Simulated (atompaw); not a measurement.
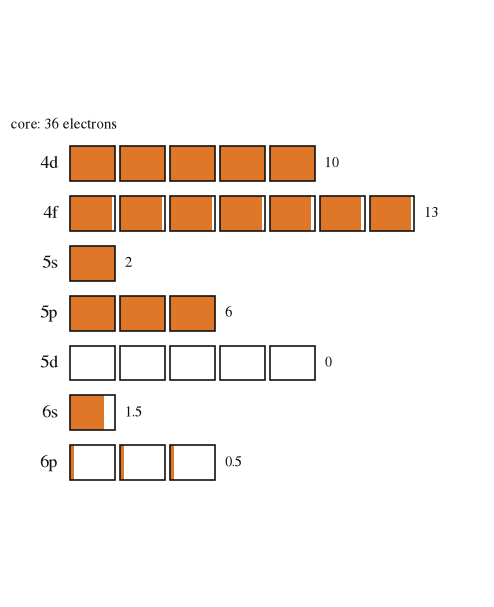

**Figure 1.** The valence shells of the reference configuration: a box for each of the 2l + 1 orbitals, shaded by the share of the shell that is filled, with the electron count at the right.

## Pseudopotential generation, with input and output: Tm

System: thulium (Tm, Z = 69), core [Kr], reference valence 4d10 4f13 5s2 5p6 5d0 6s1.5 6p0.5, valence charge 33.
Method: PAW (atompaw) potential, PBE, scalar-relativistic, made with atompaw 4.2.0.5.

## The input
```
Tm 69
GGA-PBE scalarrelativistic loggrid 2001 logderivrange -15 5 501
6 6 5 4 0 0
6 0 1.5
6 1 0.5
5 2 0
4 3 13
0 0 0
c
c
c
c
v
v
c
c
c
v
v
c
v
v
v
3
2.90 2.35 2.60 2.10
n
n
n
y
0.35
n
bloechl sinc
bessel
```

The lines that ask for output files, and the closing END, are left off the end of the input.

Launched with:
```bash
atompaw < Tm.input > Tm.log
```

## Log
```
 Completed calculations for Tm (AE)

 Exchange-correlation type: GGA, Perdew-Burke-Ernzerhof

 Radial integration grid is logarithmic
 r0 =   9.8597753E-05 h =   6.8032450E-03   n =      2001 rmax =   8.0000000E+01

 Scalar relativistic calculation

 AEatom converged in  67 iterations
   nz     =  69.00
   delta  =       3.059868151823E-15

 All Electron Orbital energies:
  n  l      occupancy      energy
  1  0      2.0000000E+00 -4.3579304E+03
  2  0      2.0000000E+00 -7.3529073E+02
  3  0      2.0000000E+00 -1.6529707E+02
  4  0      2.0000000E+00 -3.2607803E+01
  5  0      2.0000000E+00 -3.9837663E+00
  6  0      1.5000000E+00 -3.1881856E-01
  2  1      6.0000000E+00 -6.4915763E+02
  3  1      6.0000000E+00 -1.3921995E+02
  4  1      6.0000000E+00 -2.4041244E+01
  5  1      6.0000000E+00 -2.0374994E+00
  6  1      5.0000000E-01 -1.0858039E-01
  3  2      1.0000000E+01 -1.0705041E+02
  4  2      1.0000000E+01 -1.2671115E+01
  5  2      0.0000000E+00 -9.8494130E-02
  4  3      1.3000000E+01 -2.8588768E-01

 Total energy
   Total                    :   -27134.83589405599560

 ---
 Completed calculations for Tm (SC)

 Exchange-correlation type: GGA, Perdew-Burke-Ernzerhof

 Radial integration grid is logarithmic
 r0 =   9.8597753E-05 h =   6.8032450E-03   n =      2001 rmax =   8.0000000E+01

 Scalar relativistic calculation

 SCatom converged in   4 iterations
   nz     =  69.00
   delta  =       9.851481683888E-16

 Valence Electron Orbital energies:
  n  l      occupancy      energy
   5  0      2.0000000E+00 -3.9837663E+00
   6  0      1.5000000E+00 -3.1881856E-01
   5  1      6.0000000E+00 -2.0374994E+00
   6  1      5.0000000E-01 -1.0858039E-01
   4  2      1.0000000E+01 -1.2671115E+01
   5  2      0.0000000E+00 -9.8494131E-02
   4  3      1.3000000E+01 -2.8588768E-01

 Total energy
   Total                    :   -27134.83589411493813
   Valence                  :    -1665.12170091566213

 PAW parameters:
       lmax =            3
         rc =    2.9119230499867497
        irc =         1514
   rc_shape =    2.3582154331604674
    rc_vloc =    2.6115865009266392
    rc_core =    2.1006459017628774

iter nodes cp cpmin cpmax 999 0 3.2278346E+01 -1.0000000E+02 3.2443626E+01
iter nodes del 999 0 32.482597165525917
bsolv iter cp 1000 31.783689524687585
iter nodes cp cpmin cpmax 1000 0 3.1783690E+01 -1.0000000E+02 3.2443626E+01
iter nodes del 1000 0 482.04853781639974
terminating projector 1000
```

## Outcome

```
 quantity                      value
  outcome        ended with an error
 hardware  1 CPU thread, shared host
wall time                       61 s
```

## Diagnosis

The generator stopped with the message “atompaw: terminating projector 1000”. In words: the iteration for the Blöchl projector did not settle.
